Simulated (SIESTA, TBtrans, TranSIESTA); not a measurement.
## Sb chain with two Si atoms in line (relaxed at zero bias, lead layers held): electron transport

Aim: how much does the transmission of Sb chain with two Si atoms in line (relaxed at zero bias, lead layers held) hang on the level of theory, and what does each level cost? The current runs along the third cell vector; the first and last atoms are layers of the leads.

Calculated with SIESTA 5.4.2, TranSIESTA 5.4.2 and TBtrans 5.4.2; PBE, numerical atomic orbitals (DZP), PseudoDojo norm-conserving files converted to PSML; other levels are named step by step, in the first sound run; inputs show where later runs differ.

## (1) The structure

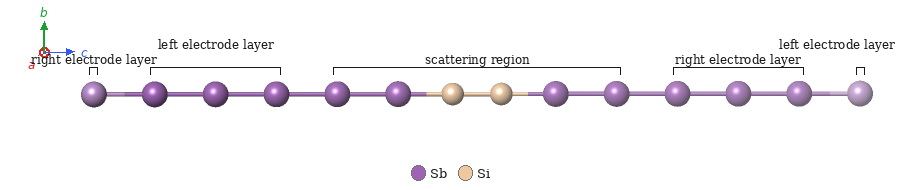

Start, viewed from the side, with the c axis across the page; antimony purple, silicon light orange. Some periodic images of atoms are drawn too.

The cell holds 12 atoms: 10 Sb and 2 Si. Its edges and angles: a = 9.000 Å, b = 9.000 Å, c = 31.873 Å, α = 90.0°, β = 90.0°, γ = 90.0°. Regions: left electrode layer, 3 atoms (3 Sb); scattering region, 6 atoms (4 Sb and 2 Si); right electrode layer, 3 atoms (3 Sb). Vacuum lies along a and b. The structure's axis is c.

## (2) Relaxation with the leads held

The cell was put together by a script, and a conductance hangs on how the channel binds, so the channel relaxes first, in a cell of fixed length. The input lists the atoms that are held; the electrode layers are among them, since they must match the electrode run.

Input file RELAX.fdf:

```
SystemLabel RELAX
NumberOfAtoms 12
NumberOfSpecies 2
%block ChemicalSpeciesLabel
  1 51 Sb
  2 14 Si
%endblock ChemicalSpeciesLabel
LatticeConstant 1.0 Ang
%block LatticeVectors
  9.000000 0.000000 0.000000
  0.000000 9.000000 0.000000
  0.000000 0.000000 31.873000
%endblock LatticeVectors
AtomicCoordinatesFormat Ang
%block AtomicCoordinatesAndAtomicSpecies
  4.500000 4.500000 1.375000 1
  4.500000 4.500000 4.125000 1
  4.500000 4.500000 6.875000 1
  4.500000 4.500000 9.625000 1
  4.500000 4.500000 12.375000 1
  4.500000 4.500000 14.836500 2
  4.500000 4.500000 17.036500 2
  4.500000 4.500000 19.498000 1
  4.500000 4.500000 22.248000 1
  4.500000 4.500000 24.998000 1
  4.500000 4.500000 27.748000 1
  4.500000 4.500000 30.498000 1
%endblock AtomicCoordinatesAndAtomicSpecies
XC.Functional GGA
XC.Authors PBE
PAO.BasisSize DZP
PAO.EnergyShift 0.01 Ry
PAO.SplitNorm 0.15
Mesh.Cutoff 250 Ry
ElectronicTemperature 800 K
Spin non-polarized
MaxSCFIterations 100
SCF.MustConverge false
SCF.DM.Tolerance 0.0002
SCF.H.Tolerance 0.002 eV
SCF.Mixer.Method Pulay
SCF.Mixer.Weight 0.1
SCF.Mixer.History 10
WriteMullikenPop 1
%block kgrid.MonkhorstPack
  1 0 0 0.0
  0 1 0 0.0
  0 0 3 0.0
%endblock kgrid.MonkhorstPack
MD.TypeOfRun Broyden
MD.Steps 40
MD.MaxForceTol 0.05 eV/Ang
MD.MaxDispl 0.15 Ang
Geometry.Must.Converge false
WriteForces true
WriteMDXmol true
%block Geometry.Constraints
  atom [1 -- 3]
  atom [10 -- 12]
%endblock Geometry.Constraints
```

Started as:

```bash
$ OMP_NUM_THREADS=1 mpirun -n 2 siesta RELAX.fdf > relax.out
```

What it wrote:

```text
[set-up: chosen lines alone; mixer, timer, moment and ruler lines and repeats of a warning are left out throughout]
                           *  WELCOME TO SIESTA  *
reinit: Reading from file RELAX.fdf
reinit: System Label: RELAX
Semicore shell(s) with 10 electrons included in the valence for Sb
%block PAO.Basis                 # Define Basis set
# WARNING: This information might be incomplete!
Sb                    4                    # Species label, number of l-shells
 n=5   0   2                         # n, l, Nzeta
   5.307      3.824
   1.000      1.000
 n=5   1   2                         # n, l, Nzeta
   6.817      4.987
   1.000      1.000
 n=4   2   1                         # n, l, Nzeta
   3.101
   1.000
 n=5   2   1                         # n, l, Nzeta
   6.817
   1.000
Si                    2                    # Species label, number of l-shells
 n=3   0   2                         # n, l, Nzeta
   5.392      3.847
   1.000      1.000
 n=3   1   2 P   1                   # n, l, Nzeta, Polarization, NzetaPol
   6.844      4.952
   1.000      1.000
%endblock PAO.Basis
siesta: System type = chain
initatomlists: Number of atoms, orbitals, and projectors:     12   206   216
redata: Spin configuration                          = none
redata: Mesh Cutoff                                 =   250.0000 Ry
redata: Max. number of SCF Iter                     =      100
Total number of electrons:   158.000000
siesta: k-grid: Number of k-points = 2
  [ 1 -- 3 ]
  [ 10 -- 12 ]
                        Begin Broyden opt. move =      0
Attempting to read DM from file... Failed...
InitMesh: MESH = 90 x 90 x 320 = 2592000
InitMesh: Mesh cutoff (required, used) =   250.000   276.377 Ry
[...]
iscf     Eharris(eV)        E_KS(eV)     FreeEng(eV)     dDmax    Ef(eV) dHmax(eV)
   scf:    1   -24939.563997   -24942.419905   -24942.596996  0.871817 -3.793864  9.751241
   scf:    2   -24907.697257   -24939.288996   -24939.473263  0.209905 -3.867393 11.272745
   scf:    3   -24948.207929   -24949.223189   -24949.405573  0.137162 -3.910224  3.298685
   scf:    4   -24949.658541   -24949.497096   -24949.680801  0.027627 -4.002846  2.111657
   scf:    5   -24949.878425   -24949.718093   -24949.895551  0.062331 -4.230011  1.046292
   scf:    6   -24949.833896   -24949.786901   -24949.958884  0.036407 -4.372389  0.194067
   scf:    7   -24949.786041   -24949.789638   -24949.961738  0.010233 -4.373542  0.165913
   scf:    8   -24949.790751   -24949.790245   -24949.962409  0.000962 -4.372568  0.132319
   scf:    9   -24949.788473   -24949.789889   -24949.963839  0.002483 -4.350525  0.019509
   scf:   10   -24949.789157   -24949.789609   -24949.963526  0.000798 -4.349794  0.073137
   scf:   11   -24949.789918   -24949.789769   -24949.963657  0.000312 -4.350049  0.059713
   scf:   12   -24949.790385   -24949.790180   -24949.963905  0.001355 -4.350615  0.003098
   scf:   13   -24949.790114   -24949.790155   -24949.963896  0.000185 -4.350023  0.011237
   scf:   14   -24949.790209   -24949.790188   -24949.963906  0.000156 -4.350446  0.001829
SCF Convergence by DM+H criterion
max |DM_out - DM_in|         :     0.0001559668
max |H_out - H_in|      (eV) :     0.0018292506
SCF cycle converged after 14 iterations
[...]
siesta: E_KS(eV) =           -24949.7902
[...]
Max    0.729807    constrained
[...]
Begin Broyden opt. move =      1
[...]
InitMesh: MESH = 90 x 90 x 320 = 2592000
InitMesh: Mesh cutoff (required, used) =   250.000   276.377 Ry
[...]
iscf     Eharris(eV)        E_KS(eV)     FreeEng(eV)     dDmax    Ef(eV) dHmax(eV)
   scf:    1   -24949.802352   -24949.786387   -24949.956353  0.025676 -4.353090  0.485631
   scf:    2   -24925.997562   -24942.034030   -24942.201866  0.145853 -4.335033  7.810013
[... further lines left out ...]
   scf:    3   -24950.708700   -24949.880176   -24950.044795  0.313186 -4.352732  0.436185
   scf:    4   -24949.909625   -24949.905458   -24950.070041  0.008565 -4.350828  0.073928
   scf:    5   -24949.907065   -24949.906348   -24950.071169  0.000976 -4.349452  0.053402
   scf:    6   -24949.907140   -24949.906884   -24950.072220  0.001466 -4.346988  0.029559
   scf:    7   -24949.906337   -24949.906676   -24950.072507  0.001241 -4.344951  0.011455
   scf:    8   -24949.906451   -24949.906581   -24950.072527  0.000636 -4.344285  0.014668
   scf:    9   -24949.906600   -24949.906591   -24950.072536  0.000114 -4.344199  0.010060
   scf:   10   -24949.906627   -24949.906619   -24950.072544  0.000433 -4.343972  0.004510
   scf:   11   -24949.906604   -24949.906612   -24950.072547  0.000063 -4.344064  0.002693
   scf:   12   -24949.906607   -24949.906610   -24950.072547  0.000027 -4.344101  0.002107
   scf:   13   -24949.906601   -24949.906606   -24950.072548  0.000074 -4.344166  0.000160
SCF Convergence by DM+H criterion
max |DM_out - DM_in|         :     0.0000736795
max |H_out - H_in|      (eV) :     0.0001595351
SCF cycle converged after 13 iterations
[...]
siesta: E_KS(eV) =           -24949.9066
[...]
Max    0.404409    constrained
[...]
Begin Broyden opt. move =      3
[...]
InitMesh: MESH = 90 x 90 x 320 = 2592000
InitMesh: Mesh cutoff (required, used) =   250.000   276.377 Ry
[...]
iscf     Eharris(eV)        E_KS(eV)     FreeEng(eV)     dDmax    Ef(eV) dHmax(eV)
   scf:    1   -24949.103417   -24949.395519   -24949.564422  0.076560 -4.357497  1.415425
   scf:    2   -24894.124810   -24932.178928   -24932.355659  0.272405 -4.217570 10.505967
   scf:    3   -24952.268154   -24949.922581   -24950.088524  0.227439 -4.345822  0.293639
   scf:    4   -24949.927895   -24949.930258   -24950.096224  0.004863 -4.343225  0.167737
   scf:    5   -24949.930764   -24949.932272   -24950.098580  0.002653 -4.342051  0.080185
   scf:    6   -24949.933711   -24949.933166   -24950.099506  0.000953 -4.340974  0.048037
   scf:    7   -24949.932142   -24949.933199   -24950.100039  0.002282 -4.335875  0.080133
   scf:    8   -24949.932098   -24949.933219   -24950.100303  0.002593 -4.335287  0.050155
   scf:    9   -24949.933225   -24949.933223   -24950.100310  0.000169 -4.335106  0.049884
   scf:   10   -24949.933607   -24949.933545   -24950.100528  0.000854 -4.334248  0.007854
   scf:   11   -24949.933543   -24949.933547   -24950.100534  0.000212 -4.334533  0.003476
   scf:   12   -24949.933519   -24949.933534   -24950.100533  0.000109 -4.334512  0.003992
   scf:   13   -24949.933552   -24949.933543   -24950.100535  0.000065 -4.334555  0.000147
SCF Convergence by DM+H criterion
max |DM_out - DM_in|         :     0.0000653968
max |H_out - H_in|      (eV) :     0.0001468571
SCF cycle converged after 13 iterations
[...]
siesta: E_KS(eV) =           -24949.9335
[...]
Max    0.036241    constrained
[...]
outcoor: Relaxed atomic coordinates (Ang):
[...]
siesta: Final energy (eV):
siesta:  Band Struct. =   -3784.128878
siesta:       Kinetic =   14564.807336
siesta:       Hartree =   16634.557735
siesta:         Edftu =       0.000000
siesta:       Eso     =       0.000000
siesta:    Ext. field =       0.000000
siesta:         Exch. =   -5900.774058
siesta:         Corr. =    -356.810273
siesta:     Bulk bias =       0.000000
siesta:   Exch.-corr. =   -6257.584331
siesta:  Ion-electron =  -47774.405383
siesta:       Ion-ion =   -2117.308900
siesta:       Ekinion =       0.000000
siesta: D3 dispersion =       0.000000
siesta:         Total =  -24949.933543
siesta:         Fermi =      -4.334555
siesta: Atomic forces (eV/Ang):
siesta:      1    0.000000    0.000000   -0.420563
siesta:      2   -0.000000   -0.000000   -0.156153
siesta:      3    0.000000   -0.000000    0.058686
siesta:      4   -0.000000   -0.000000    0.036237
siesta:      5   -0.000000    0.000000    0.017850
siesta:      6    0.000000    0.000000   -0.002392
siesta:      7    0.000000    0.000000    0.002396
siesta:      8   -0.000000    0.000000   -0.017857
siesta:      9    0.000000   -0.000000   -0.036241
siesta:     10    0.000000    0.000000   -0.058678
siesta:     11   -0.000000    0.000000    0.156153
siesta:     12   -0.000000   -0.000000    0.420563
siesta: ----------------------------------------
siesta:    Tot   -0.000000   -0.000000    0.000001
[...]
WARNING: BASIS_ENTHALPY and BASIS_HARRIS_ENTHALPY files are deprecated. They will be removed in future releases.
[...]
Mulliken Atomic Populations:
Atom #   charge [q] valence [e]  Species
     1     0.003465   14.996535  Sb
     2    -0.016470   15.016470  Sb
     3     0.021557   14.978443  Sb
     4    -0.002561   15.002561  Sb
     5     0.141840   14.858160  Sb
     6    -0.147831    4.147831  Si
     7    -0.147831    4.147831  Si
     8     0.141840   14.858160  Sb
     9    -0.002561   15.002561  Sb
    10     0.021557   14.978443  Sb
    11    -0.016470   15.016470  Sb
    12     0.003465   14.996535  Sb
--------------------
 Total    -0.000000
[...]
Job completed
Job completed
```

The job ended after 65 s (2 MPI ranks of Arm Neoverse V2, shared host; peak memory 0.73 GiB).

Step by step:

| step | energy less that of the first step (eV) |
| --- | --- |
| 1 | 0.0000 |
| 2 | -0.0433 |
| 3 | -0.1164 |

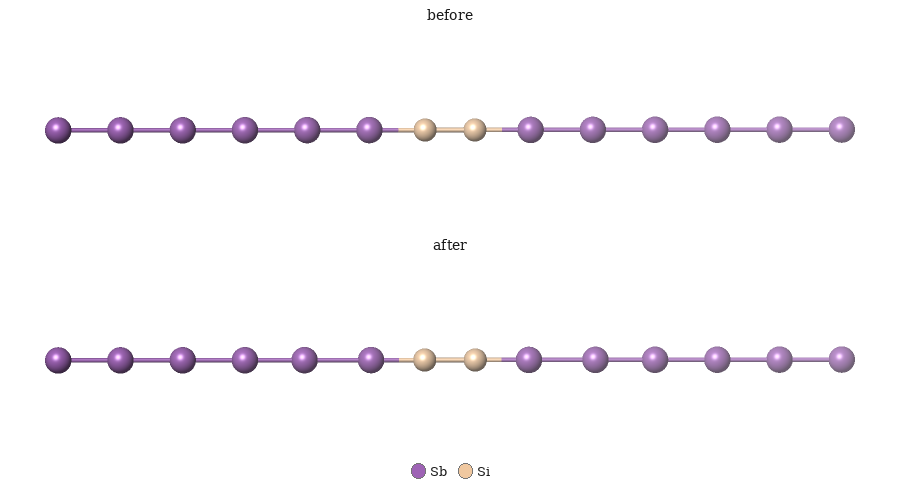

The structure before and after the relaxation, drawn at the same scale.

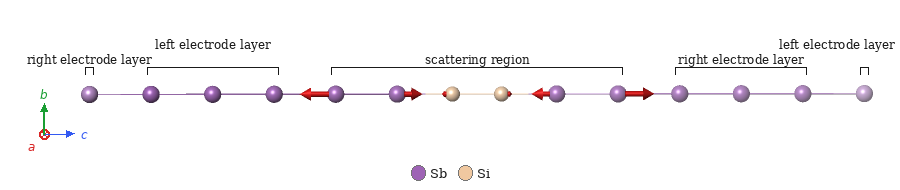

Displacements in the relaxation, exaggerated; the longest in the cell stands for 0.12 Å. Some periodic images of atoms are drawn too.

The atoms that moved most (Å):

| atom | dx | dy | dz | length |
| --- | --- | --- | --- | --- |
| Sb9 | 0.000 | 0.000 | 0.116 | 0.116 |
| Sb4 | 0.000 | 0.000 | -0.116 | 0.116 |
| Sb5 | 0.000 | 0.000 | 0.073 | 0.073 |
| Sb8 | 0.000 | 0.000 | -0.073 | 0.073 |
| Si7 | 0.000 | 0.000 | 0.017 | 0.017 |
| Si6 | 0.000 | 0.000 | -0.017 | 0.017 |

Final coordinates:

```xyz
12
Lattice="9.0000 0.0000 0.0000 0.0000 9.0000 0.0000 0.0000 0.0000 31.8730" Properties=species:S:1:pos:R:3
Sb    4.5000    4.5000    1.3750
Sb    4.5000    4.5000    4.1250
Sb    4.5000    4.5000    6.8750
Sb    4.5000    4.5000    9.5092
Sb    4.5000    4.5000   12.4479
Si    4.5000    4.5000   14.8193
Si    4.5000    4.5000   17.0537
Sb    4.5000    4.5000   19.4251
Sb    4.5000    4.5000   22.3638
Sb    4.5000    4.5000   24.9980
Sb    4.5000    4.5000   27.7480
Sb    4.5000    4.5000   30.4980
```

Numbers from this step:

```yaml
free_energy: -24950.1005 eV
fermi_energy: -4.335 eV
orbitals: 206
largest_force_component_on_a_free_atom: 0.03624 eV/Å
geometry_steps: 4
```

The path lists 3 of the run's 4 geometries; the energy of the last one is missing from the table. From the first geometry to the last the energy changes by -0.143 eV.

## (3) Bulk run of the lead

This step: PBE, numerical atomic orbitals (DZP), PseudoDojo norm-conserving files converted to PSML; periodic bulk run (SIESTA 5.4.2).

System of this step: principal layer of the lead. The cell holds 3 atoms: 3 Sb. Its edges and angles: a = 9.000 Å, b = 9.000 Å, c = 8.250 Å, α = 90.0°, β = 90.0°, γ = 90.0°. Vacuum lies along a and b. The structure's axis is c.

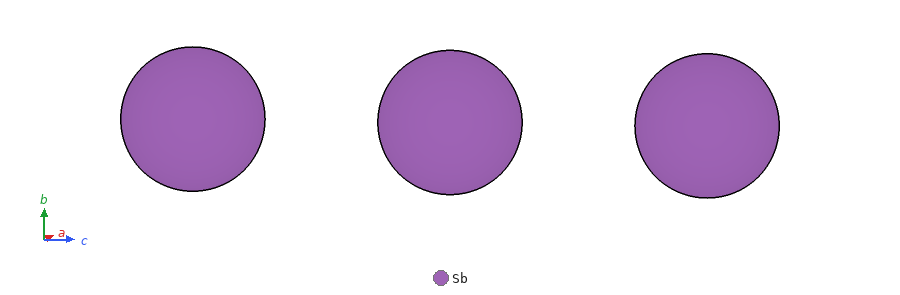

The cell of this step (antimony purple).

First the electrode alone: a periodic run of one principal layer, saved for the self-energies. Its Fermi level is the reference for all that follows.

Input file ELEC.fdf:

```
SystemLabel ELEC
NumberOfAtoms 3
NumberOfSpecies 2
%block ChemicalSpeciesLabel
  1 51 Sb
  2 14 Si
%endblock ChemicalSpeciesLabel
LatticeConstant 1.0 Ang
%block LatticeVectors
  9.000000 0.000000 0.000000
  0.000000 9.000000 0.000000
  0.000000 0.000000 8.250000
%endblock LatticeVectors
AtomicCoordinatesFormat Ang
%block AtomicCoordinatesAndAtomicSpecies
  4.500000 4.500000 1.375000 1
  4.500000 4.500000 4.125000 1
  4.500000 4.500000 6.875000 1
%endblock AtomicCoordinatesAndAtomicSpecies
XC.Functional GGA
XC.Authors PBE
PAO.BasisSize DZP
PAO.EnergyShift 0.01 Ry
PAO.SplitNorm 0.15
Mesh.Cutoff 250 Ry
ElectronicTemperature 300 K
Spin non-polarized
MaxSCFIterations 200
SCF.MustConverge true
SCF.DM.Tolerance 0.0001
SCF.H.Tolerance 0.001 eV
SCF.Mixer.Method Pulay
SCF.Mixer.Weight 0.1
SCF.Mixer.History 10
WriteMullikenPop 1
%block kgrid.MonkhorstPack
  1 0 0 0.0
  0 1 0 0.0
  0 0 38 0.0
%endblock kgrid.MonkhorstPack
Diag.ParallelOverK true
TS.HS.Save true
TS.DE.Save true
```

Started as:

```bash
$ OMP_NUM_THREADS=1 mpirun -n 2 siesta ELEC.fdf > dzp.lead.out
```

What it wrote:

```text
[set-up: chosen lines alone; mixer, timer, moment and ruler lines and repeats of a warning are left out throughout]
                           *  WELCOME TO SIESTA  *
reinit: Reading from file ELEC.fdf
reinit: System Label: ELEC
Semicore shell(s) with 10 electrons included in the valence for Sb
%block PAO.Basis                 # Define Basis set
# WARNING: This information might be incomplete!
Sb                    4                    # Species label, number of l-shells
 n=5   0   2                         # n, l, Nzeta
   5.307      3.824
   1.000      1.000
 n=5   1   2                         # n, l, Nzeta
   6.817      4.987
   1.000      1.000
 n=4   2   1                         # n, l, Nzeta
   3.101
   1.000
 n=5   2   1                         # n, l, Nzeta
   6.817
   1.000
Si                    2                    # Species label, number of l-shells
 n=3   0   2                         # n, l, Nzeta
   5.392      3.847
   1.000      1.000
 n=3   1   2 P   1                   # n, l, Nzeta, Polarization, NzetaPol
   6.844      4.952
   1.000      1.000
%endblock PAO.Basis
siesta: System type = chain
initatomlists: Number of atoms, orbitals, and projectors:      3    54    54
redata: Spin configuration                          = none
redata: Mesh Cutoff                                 =   250.0000 Ry
redata: Max. number of SCF Iter                     =      200
Total number of electrons:    45.000000
siesta: k-grid: Number of k-points = 20
Attempting to read DM from file... Failed...
InitMesh: MESH = 90 x 90 x 80 = 648000
InitMesh: Mesh cutoff (required, used) =   250.000   259.881 Ry
[...]
iscf     Eharris(eV)        E_KS(eV)     FreeEng(eV)     dDmax    Ef(eV) dHmax(eV)
   scf:    1    -7420.356156    -7417.105853    -7417.112585  0.732137 -3.673240  3.202058
   scf:    2    -7417.228446    -7417.167987    -7417.173996  0.023832 -3.777667  2.733909
   scf:    3    -7417.418103    -7417.311198    -7417.318008  0.111891 -4.319038  0.231231
   scf:    4    -7417.308690    -7417.310640    -7417.317375  0.020038 -4.403540  0.238841
   scf:    5    -7417.313730    -7417.312537    -7417.319338  0.014267 -4.306712  0.010383
   scf:    6    -7417.312546    -7417.312542    -7417.319337  0.000314 -4.304966  0.005263
   scf:    7    -7417.312511    -7417.312527    -7417.319342  0.000575 -4.306099  0.003751
   scf:    8    -7417.312521    -7417.312524    -7417.319342  0.000070 -4.305894  0.002940
mix: Pulay -- inversion failed, > SVD [rank/size] 4 / 7
   scf:    9    -7417.312525    -7417.312525    -7417.319342  0.000017 -4.305821  0.002570
   scf:   10    -7417.312526    -7417.312525    -7417.319342  0.000020 -4.305736  0.002261
   scf:   11    -7417.312526    -7417.312526    -7417.319342  0.000017 -4.305664  0.001997
   scf:   12    -7417.312527    -7417.312526    -7417.319342  0.000026 -4.305515  0.001449
   scf:   13    -7417.312532    -7417.312529    -7417.319342  0.000113 -4.305112  0.000056
   scf:   14    -7417.312529    -7417.312529    -7417.319342  0.000001 -4.305113  0.000048
SCF Convergence by DM+H criterion
max |DM_out - DM_in|         :     0.0000013441
max |H_out - H_in|      (eV) :     0.0000484087
SCF cycle converged after 14 iterations
[...]
siesta: E_KS(eV) =            -7417.3125
[...]
Max    0.001026    constrained
[...]
siesta: Final energy (eV):
siesta:  Band Struct. =   -1114.532845
siesta:       Kinetic =    4345.621279
siesta:       Hartree =    4809.888751
siesta:         Edftu =       0.000000
siesta:       Eso     =       0.000000
siesta:    Ext. field =       0.000000
siesta:         Exch. =   -1748.711815
siesta:         Corr. =    -104.336060
siesta:     Bulk bias =       0.000000
siesta:   Exch.-corr. =   -1853.047876
siesta:  Ion-electron =  -13951.831551
siesta:       Ion-ion =    -767.943133
siesta:       Ekinion =       0.000000
siesta: D3 dispersion =       0.000000
siesta:         Total =   -7417.312529
siesta:         Fermi =      -4.305113
[...]
WARNING: BASIS_ENTHALPY and BASIS_HARRIS_ENTHALPY files are deprecated. They will be removed in future releases.
[...]
Mulliken Atomic Populations:
Atom #   charge [q] valence [e]  Species
     1     0.000032   14.999968  Sb
     2    -0.000064   15.000064  Sb
     3     0.000032   14.999968  Sb
--------------------
 Total    -0.000000
[...]
Job completed
Job completed
```

It took 5.9 s on 2 MPI ranks; peak memory 0.42 GiB.

Numbers from this step:

```yaml
free_energy: -7417.3193 eV
fermi_energy: -4.305 eV
orbitals: 54
largest_coupling_past_the_next_principal_layer: 0 eV
```

SIESTA lists orbital radii in bohr. The longest on the lead's atoms, 6.82 bohr, is 3.61 Å, so two such orbitals overlap up to 7.21 Å; the nearest atoms of layers two apart are 11.00 Å apart. The projectors of the pseudopotentials let the Hamiltonian reach a little farther than the overlap.

A principal layer may touch only the next one. The stored Hamiltonian has no element past the next layer.

(Part 1 of 4 ends here.)

[Logs are printed without paths, hosts, clocks, repeated set-up lines and the standing remarks that a program may print on its own settings, such as how far it seeks lower states.]

[Hosts, paths, dates, database ids (printed as entryN), source tags and the programs' standing remarks are cut or masked in the printed files.]

[The hand estimate by Mott's formula is printed only where it lies within 25 % of the full integral.]
